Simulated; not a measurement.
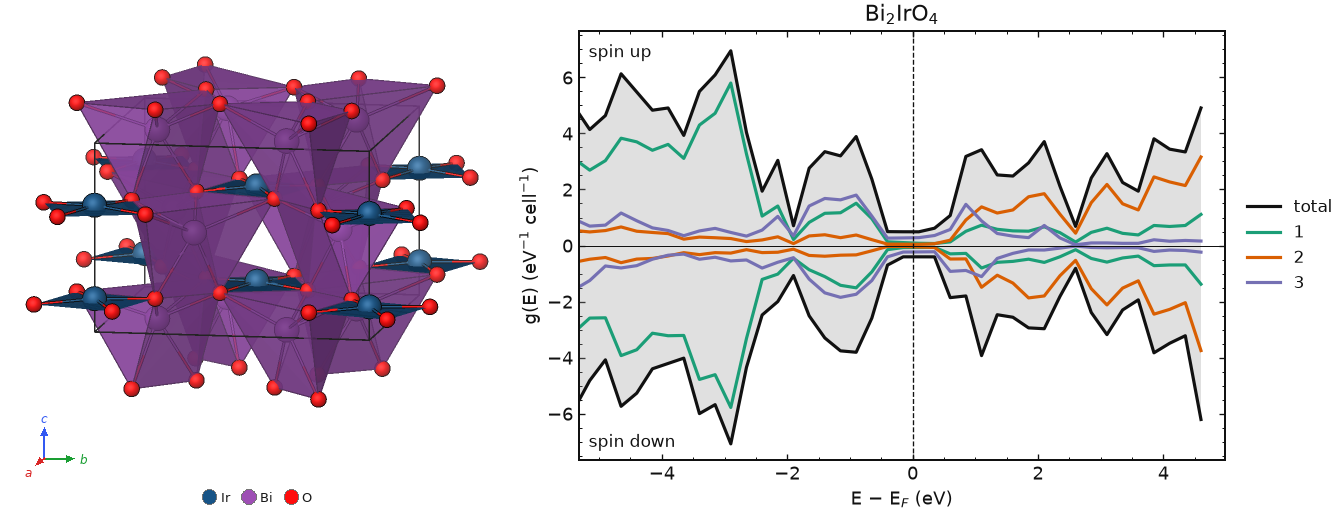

Density of states, beside the structure. Energies are counted from the Fermi level. The partial curves are projected on Löwdin-orthogonalised atomic shells. Spin-down states are drawn negative.

Calculation on Bi₂IrO₄, space group I4 (No. 79), 14 atoms in the cell, cell charge +1 e; a = 5.83 Å, b = 6.69 Å, c = 6.69 Å, α = 100.96°, β = 115.85°, γ = 64.15°.

Computed with an electronic-structure code: DFT with PBE, PAW plane waves, U = 4.72 eV, J = 1 eV on Ir d, spin-polarised, 4×4×4 k mesh.

Assign each number in the legend. The candidates: Bi 6p, Ir 5d, O 2p.

1 is O 2p; 2 is Bi 6p; 3 is Ir 5d.

Metal or insulator, and how many states lie at the Fermi level?

It is a metal. The density of states at the Fermi level is about 0.89 per eV and cell (mean within 0.25 eV), or 0.064 per atom.

The structure was built from a prototype or by substitution, so it need not be a known phase. The atoms aren't at rest in this cell (largest force 1.5 eV/Å), so the relaxed material can differ. Some starting moments didn't survive the run. The cell carries a charge of +1 e on a uniform background. Spin-orbit coupling is left out, which matters for Bi and Ir.

Run time: the run behind this (14 atoms in its input) took 3.2 min of wall time on 2 threads (processor not recorded). The program was a development build.
